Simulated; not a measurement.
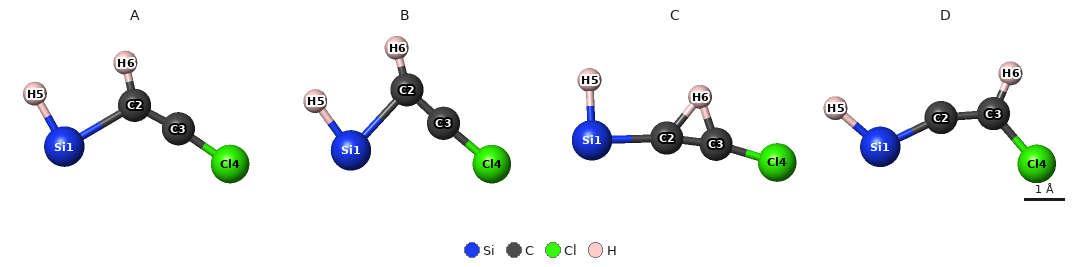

4 geometries from a converged minimum-energy path of C2H2ClSi (charge +1), shuffled. A ball-and-stick model, seen face on.

These are results of RKS PBE0/def2-SVP, not measurements. Set-up: 7 movable images; climbing image; force threshold 0.05 eV/Å; iteration limit 60; starting path through a guess of the saddle point.

> Which of them lies highest in energy?

C. In order along the path, whose images run from 0 to 8: D (image 0, 0.0 kcal/mol), C (image 3, +16.6 kcal/mol), A (image 5, +2.8 kcal/mol), B (image 6, +2.0 kcal/mol). Breaking: C3–H6 (1.10 → 1.26 at the top → 2.22 Å), Si1–H5 (1.49 → 1.52 at the top → 1.98 Å). Forming: C2–H5 (2.69 → 2.44 at the top → 1.13 Å), C2–H6 (2.09 → 1.34 at the top → 1.10 Å), Si1–C3 (3.00 → 3.15 at the top → 1.82 Å).

Cost: 4.6 min on 1 thread of Intel(R) Xeon(R) 6975P-C (Granite Rapids), with other jobs on the host, peak memory 0.16 GiB.
